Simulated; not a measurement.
**Wannier-function calculation, with input and output: MgSb₂Si**

System: MgSb₂Si (P3m1, 4 atoms in the cell).
Method: maximally localised Wannier functions of r2SCAN bands, plane waves, PAW, no spin polarisation.

The structure was built on a prototype by a generator; it need not be a known phase. The geometry comes from this level: r2SCAN. It belongs to a series of runs on one base structure; here: anion p.

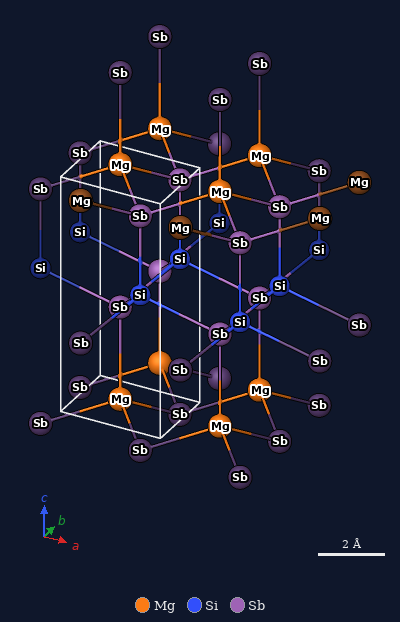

Fig. 1: The structure as given in the input (ball-and-stick view of the cell of the calculation, repeated 2 × 2 × 1, seen slightly off an axis; neighbours outside the cell are drawn fainter). An atom can appear more than once, as a periodic image.

## Input file
```yaml
crystal:
  lattice:
    - [4.3783256004, 0.0, 0.0]
    - [-2.1891628002, 3.7917411959, 0.0]
    - [0.0, 0.0, 7.4071144951]
  atoms:
    - { symbol: Mg, position: [0.3333333333, 0.6666666667, -0.0115032877] }
    - { symbol: Si, position: [0.6666666667, 0.3333333333, 0.5212730054] }
    - { symbol: Sb, position: [0.3333333333, 0.6666666667, 0.3807289174] }
    - { symbol: Sb, position: [0.6666666667, 0.3333333333, 0.8595013649] }
kpoints:
  mp_grid: { grid: [6, 6, 4] }
  band_path:
    path:
      - [[0.0, 0.0, 0.0], [0.5, -1.491401969476e-17, -1.242559607254e-33], [0.3333333333333, 0.3333333333333, -1.669382967529e-33], [0.0, 0.0, 0.0], [8.578808830799e-52, -6.075674302086e-51, 0.5], [0.5, -1.491401969476e-17, 0.5], [0.3333333333333, 0.3333333333333, 0.5], [8.578808830799e-52, -6.075674302086e-51, 0.5]]
      - [[0.5, -1.491401969476e-17, 0.5], [0.5, -1.491401969476e-17, -1.242559607254e-33]]
      - [[0.3333333333333, 0.3333333333333, 0.5], [0.3333333333333, 0.3333333333333, -1.669382967529e-33]]
    npoints: 10
hamiltonian:
  xc: r2scan
scf:
  occupations: { method: fermi_dirac, width: 0.02 }
  n_extra_bands: 6
output:
  forces: false
  stress: false
  eigenvalues: true
  wannier:
    kmesh: [6, 6, 2]
    projections: [{ species: Sb, l: p, shell: 5 }]
    minimise: true
    write_hr: true
    conv_tol: 1.0e-08
    max_iter: 3000
```

## File wannier.win
```
! dft wannier90 interface
! projections by site (counted from 0) and shell: 2 5P, 3 5P
! states of the run's bands (counted from 1): combinations of 18-24
! their least projectability: 0.1862
num_bands = 6
num_wann  = 6
num_iter  = 2000
conv_tol = 1e-8
conv_window = 5
guiding_centres = true
shell_list = 2 1
write_hr = true

begin unit_cell_cart
Ang
        4.378325600350259                      0.0                      0.0
      -2.1891628001751293       3.7917411959430773                      0.0
                      0.0                      0.0             7.4071144951
end unit_cell_cart

begin atoms_frac
Mg       0.33333333333333326       0.6666666666666666            -0.0115032877
Si        0.6666666666666666       0.3333333333333333             0.5212730054
Sb       0.33333333333333326       0.6666666666666666             0.3807289174
Sb        0.6666666666666666       0.3333333333333333             0.8595013649
end atoms_frac

mp_grid = 6 6 2
```

Launched with:
```bash
dft run input.yaml --threads 4 --pin off --max-ram 3686MiB --backend cpu --events-out ev --progress --plain --runs-dir out
```

## Output
```
scf.n_extra_bands = 6 over 22 filled bands (N_el = 44.0): the run solves 28 bands
Engine: dft, aarch64-unknown-linux-gnu
Pseudopotentials: kind: paw
Pseudopotential: Mg, paw, valence charge 10, recommended cutoff 500 eV (meta_gga), Mg.paw
Pseudopotential: Si, paw, valence charge 4, recommended cutoff 500 eV (meta_gga), Si.paw
Pseudopotential: Sb, paw, valence charge 15, recommended cutoff 500 eV (meta_gga), Sb.paw
Functional definition: r2SCAN
  parameter k0 = 0.174
  parameter k1 = 0.065
  parameter a1 = 4.9479
  exchange = r2scan_x(k0 = k0, k1 = k1, a1 = a1)
  correlation = r2scan_c
Crystal: 4 atoms, lattice volume = 122.969 Å³
Basis set: ecut = 500 eV, 3105 PW (Γ), exchange–correlation on 128×128×240 points (64 copies of the dense FFT grid, shifted against one another)
Bands: 28, of which v1, the nominal top of the filled ones, is band 22 counted from 1 (21 counted from 0)
Symmetry: 6 space group operations
Space group: P3m1 (ITA 156), of the structure as read, at distance tolerance 5.0e-5 Å
k-points: 24 of 144 (time reversal used)
Non-local potential: Mg, projectors of the file, l = 0: 3, l = 1: 2, l = 2: 1
Non-local potential: Si, projectors of the file, l = 0: 2, l = 1: 2, l = 2: 2
Non-local potential: Sb, projectors of the file, l = 0: 2, l = 1: 2, l = 2: 2, l = 3: 2
PAW form: soft (Blöchl's): semilocal exchange-correlation on the pseudo side does not see the compensation charge
PAW frozen core: Mg, regenerated for the run's functional (the file was generated under x = pbe(κ = 0.804, μ = 0.2195149727645171), c = pbe(β = 0.06672455060314922))
PAW frozen core: Si, regenerated for the run's functional (the file was generated under x = pbe(κ = 0.804, μ = 0.2195149727645171), c = pbe(β = 0.06672455060314922))
PAW frozen core: Sb, regenerated for the run's functional (the file was generated under x = pbe(κ = 0.804, μ = 0.2195149727645171), c = pbe(β = 0.06672455060314922))
PAW one-centre angular grid: Mg, 302 points (default); XC on 224 Gauss nodes
PAW one-centre angular grid: Si, 302 points (default); XC on 160 Gauss nodes
PAW one-centre angular grid: Sb, 590 points (default); XC on 160 Gauss nodes
Initial density: superposition of atomic densities (neutral atoms: chi_scale 0, normalization atom), corrected by the library's trained network
Initial wavefunctions: pseudopotential atomic-orbital guess
Functional: x = r2scan, c = r2scan; τ floored in thin density (d = 2e-4 eV/Å³)
SCF iter   1: F=—  HF=-15563.613790 eV  |F-HF|=—  |Δ(HF+E_count)|=         —  Δρ=6.95e-3  dr2=2.36e-1  dr2_τ=8.11e-3  ethr=1.77e-3  ⟨swp⟩=7.7  Hψ=3383  notcnv=0
preconditioner: auto → LDOS  [insulator: Δε(μ)=0.096 eV  Ē_g=8.267 eV  σ=0.020 eV  W_gap=0.51  n_scr=22 (ndim 8)  ℏωp=13.4 eV  f_vac=0.044  D(μ)=0.80/eV (n_scr^D=2)  ε∞_Penn≈3.6  β→1.0]
SCF iter   2: F=—  HF=-15563.665480 eV  |F-HF|=—  |Δ(HF+E_count)|=   5.17e-2  Δρ=7.30e-3  dr2=4.21e-1  dr2_τ=1.84e-3  ethr=5.37e-4  ⟨swp⟩=4.1  Hψ=1615  notcnv=0  defer=34
SCF iter   3: F=—  HF=-15563.602202 eV  |F-HF|=—  |Δ(HF+E_count)|=   6.33e-2  Δρ=1.18e-3  dr2=4.89e-3  dr2_τ=3.45e-5  ethr=5.37e-4  ⟨swp⟩=3.0  Hψ=915  notcnv=0  defer=34
SCF iter   4: F=—  HF=-15563.601960 eV  |F-HF|=—  |Δ(HF+E_count)|=   2.42e-4  Δρ=4.74e-4  dr2=3.05e-4  dr2_τ=1.34e-5  ethr=1.11e-5  ⟨swp⟩=4.0  Hψ=1474  notcnv=0  defer=31
SCF iter   5: F=—  HF=-15563.601968 eV  |F-HF|=—  |Δ(HF+E_count)|=   8.15e-6  Δρ=1.81e-4  dr2=1.33e-4  dr2_τ=9.24e-7  ethr=6.93e-7  ⟨swp⟩=2.6  Hψ=1204  notcnv=0  defer=31
SCF iter   6: F=—  HF=-15563.601961 eV  |F-HF|=—  |Δ(HF+E_count)|=   7.74e-6  Δρ=7.01e-5  dr2=1.30e-5  dr2_τ=2.39e-7  ethr=3.01e-7  ⟨swp⟩=2.0  Hψ=890  notcnv=0  defer=31
SCF iter   7: F=—  HF=-15563.601964 eV  |F-HF|=—  |Δ(HF+E_count)|=   2.94e-6  Δρ=2.37e-5  dr2=7.24e-7  dr2_τ=4.53e-8  ethr=2.95e-8  ⟨swp⟩=2.0  Hψ=947  notcnv=0  defer=31
SCF iter   8: F=-15563.601964 eV  HF=-15563.601964 eV  |F-HF|=3.67e-9  |Δ(HF+E_count)|=   9.65e-9  Δρ=5.54e-6  dr2=3.89e-8  dr2_τ=1.42e-9  ethr=2.27e-10  ⟨swp⟩=9.9  Hψ=2886  notcnv=0
SCF 1 converged in 8 iterations: F = -15563.601964 eV  dr2 = 3.89e-8
  greatest PAW one-centre occupation: 1.000 electrons in one spin orbital (limit 2), on the Mg atom at site 0 (counted from 0), in its partial waves of l = 0
NSCF: frozen V_eff on 93 k-points
NSCF: frozen V_eff on 17 k-points
WARN: eigensolver did not converge (k=0): 1 band(s) unlocked after 20 sweeps at ethr=1.69e-12 eV (storage-precision floor; scheduled 1.00e-12 eV) (lowest unlocked band 27, counted from 0; max residual 3.67e-5 eV among the unlocked bands, 3.67e-5 eV over every band; other slots of this pass that fall short are told together in one closing line; warning suppressed until the next SCF loop or pass starts)
WARN: eigensolver did not converge in 2 slots of this pass, the one above among them; of largest residual over every band (k=0): 1 band(s) unlocked (lowest unlocked band 27, counted from 0; max residual 3.67e-5 eV among the unlocked bands, 3.67e-5 eV over every band); of lowest unlocked band (k=0): band 27
the Wannier pass solved 17 of the 72 points of its mesh, and has the states at the others by symmetry: states obtained by the crystal's operations at points that were solved too leave a residual of 3.84e-13 eV (read by the count's bands and the next), within 8.33e-6 eV
NSCF: frozen V_eff on 17 k-points
the Wannier pass solved 17 of the 72 points of its mesh, and has the states at the others by symmetry: states obtained by the crystal's operations at points that were solved too leave a residual of 3.11e-13 eV (read by the count's bands and the next), within 8.33e-6 eV
SCF converged after 8 iterations
Free energy (F): -15563.601964 eV
Harris-Foulkes:  -15563.601964 eV  (|F-HF|=3.67e-9)
Internal energy: -15563.599345 eV  (E = F + TS)
E sigma→0 (E₀):  -15563.600654 eV
Entropy (-TS):   -0.002619 eV (-0.655 meV/atom)
Fermi energy:    6.157825 eV
--- Per-component energies (eV) ---
  E_band       = -817.829164
  E_kinetic    = 526.714963
  E_local      = -5681.887547  (includes V_loc(G=0)·N_el)
  E_nonlocal   = 848.066922
  E_hartree    = 2413.372623
  E_xc         = -331.539535
  E_vxc        = -292.105986  (∫ρ·V_xc dr)
  E_paw        = -10021.680857  (= ΣΔE_a)
  E_vpaw       = -1063.657758  (= ΣTr[D̂ρ^β])
  E_aug_tail   = 0.000002  (compensation charges beyond the density's cutoff)
  E_vtau       = 18.295235  (kinetic-family band-sum trace: ∫τ·v_τ [+ j·A + Jᵃ·Aᵃ] dr)
  E_ewald      = -3317.555349
  E_core_change = 0.909433  (= ΣΔE_core)
  E_smearing   = -0.002619  (= −TS)
  E_closure    = -0.000000  (closes the sum)
  Σ components = -15563.601964   (vs F -15563.601964, Δ=0.00e0)
--- Band table (eV; the first three rows and the last of 24) ---
  k-point 0: bands = ["-72.4525", "-37.5636", "-37.5492", "-37.5492", "-24.0198", "-24.0198", "-23.9361", "-23.9361", "-23.9193", "-22.6670", "-22.6026", "-22.6026", "-22.5019", "-22.5019", "-5.9279", "-3.5833", "-0.2669", "4.0396", "4.0396", "4.8987", "5.3217", "6.3479", "6.3479", "8.0470", "8.0470", "8.5403", "10.1391", "12.0682"]
  k-point 1: bands = ["-72.4525", "-37.5636", "-37.5492", "-37.5492", "-24.0198", "-24.0198", "-23.9361", "-23.9361", "-23.9193", "-22.6670", "-22.6026", "-22.6026", "-22.5019", "-22.5019", "-5.8873", "-3.7589", "0.1971", "3.8505", "4.0636", "4.0636", "5.6064", "6.2553", "6.2553", "8.1081", "8.1081", "9.2401", "10.1916", "11.7619"]
  k-point 2: bands = ["-72.4525", "-37.5636", "-37.5492", "-37.5492", "-24.0198", "-24.0198", "-23.9361", "-23.9361", "-23.9193", "-22.6670", "-22.6026", "-22.6026", "-22.5019", "-22.5019", "-5.8428", "-3.9202", "0.8168", "2.9434", "4.0888", "4.0888", "5.6848", "6.1670", "6.1670", "8.1653", "8.1653", "9.3958", "11.4164", "11.5513"]
  k-point 23: bands = ["-72.4525", "-37.5635", "-37.5496", "-37.5495", "-24.0182", "-24.0163", "-23.9374", "-23.9372", "-23.9162", "-22.6646", "-22.6040", "-22.6033", "-22.4998", "-22.4995", "-3.8130", "-3.7096", "-1.5449", "1.5757", "2.1800", "3.4080", "3.6581", "4.8083", "7.2688", "8.5315", "9.1109", "10.2714", "10.6003", "10.6058"]
Wannier search: line search 1 of at most 3000: gauge-dependent spread (as the search counts it) 2.7809695 Å², largest recent change 4.7e-1 Å² and fall left 3.4e-3 Å² against conv_tol 1.0e-8 Å², 0 stops escaped
```

## File wannier.spreads.toml
```
omega_i_ang2 = 28.446375118504683
omega_d_ang2 = 0.242293413757211
omega_od_ang2 = 2.240560637876066
omega_total_ang2 = 30.92922917013796
least_projectability = 0.18616676141346925
b_vectors_match_mmn = true
n_iter = 58
converged = true
rejected_fitted_steps = 1

[[wannier]]
r = [2.129077522920778, 1.382180989935794, 6.406154654892931]
spread = 3.5379562951699413

[[wannier]]
r = [2.241159555615734, 1.1387791626715646, 6.406044316384404]
spread = 3.5385029465417546

[[wannier]]
r = [2.194299904223793, 1.2682585733520892, 5.395833525437485]
spread = 5.809304048536859

[[wannier]]
r = [0.000041961533315636065, 3.062086530833277, 3.0212378371350552]
spread = 6.014070898730996

[[wannier]]
r = [0.4626693478299675, 2.260764260210204, 3.0212286428353208]
spread = 6.014278901258159

[[wannier]]
r = [-0.4624848565792534, 2.2608225584094064, 3.021187491710408]
spread = 6.015116079900169

[[curvature_check]]
after_line_search = 13
omega_tilde_before_ang2 = 2.7200853509685974
krylov_steps = 33
lowest_ritz_value_ang2 = -0.8244458457669728
residual_ang2 = 2.2149047550870187e-17
settled = true
first_negative_step = 5
curvature_along_ang2 = -0.8244397407592344
angle_rad = 0.6718392560372923
omega_tilde_after_ang2 = 2.5605996268055278
outcome = "escaped"

[[curvature_check]]
after_line_search = 26
omega_tilde_before_ang2 = 2.4828559720309293
krylov_steps = 37
lowest_ritz_value_ang2 = -7.432377898037341e-5
residual_ang2 = 6.561009001694685e-18
settled = true
first_negative_step = 8
curvature_along_ang2 = -7.432377898037337e-5
angle_rad = 0.029955360394838905
omega_tilde_after_ang2 = 2.482855925762561
outcome = "escaped"

[[curvature_check]]
after_line_search = 58
omega_tilde_before_ang2 = 2.482854051633277
krylov_steps = 25
lowest_ritz_value_ang2 = 6.433440038263832e-5
residual_ang2 = 5.757849604678873e-13
settled = true
outcome = "no-negative-curvature"
```

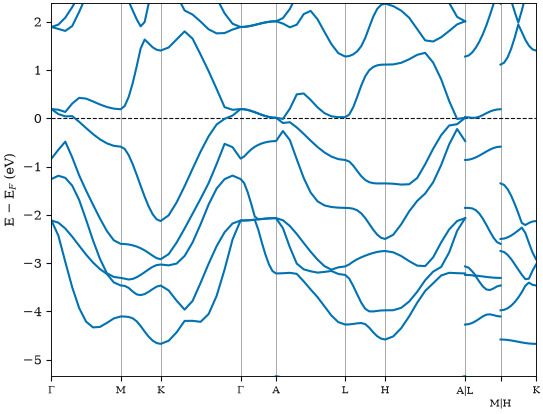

Fig. 2: Band structure along Γ–M–K–Γ–A–L–H–A|L–M|H–K, with energies from the Fermi level. Bands cross the Fermi level: a metal at this level of theory.

## Results in brief

```csv
quantity,value
outcome,converged
space group (tolerance 0.01 Å),P3m1 (156)
electrons treated,44
free energy,−15563.6020 eV
total spread of the Wannier functions,30.929 Å²
Fermi energy,6.158 eV
band gap,none (metallic)
hardware,"4 threads of Arm Neoverse V1, 24 GiB of memory available, shared host"
wall time,19 s (CPU time 73 s)
peak memory,0.67 GiB
```

## Remarks

The program warns: the eigensolver left some states unconverged.
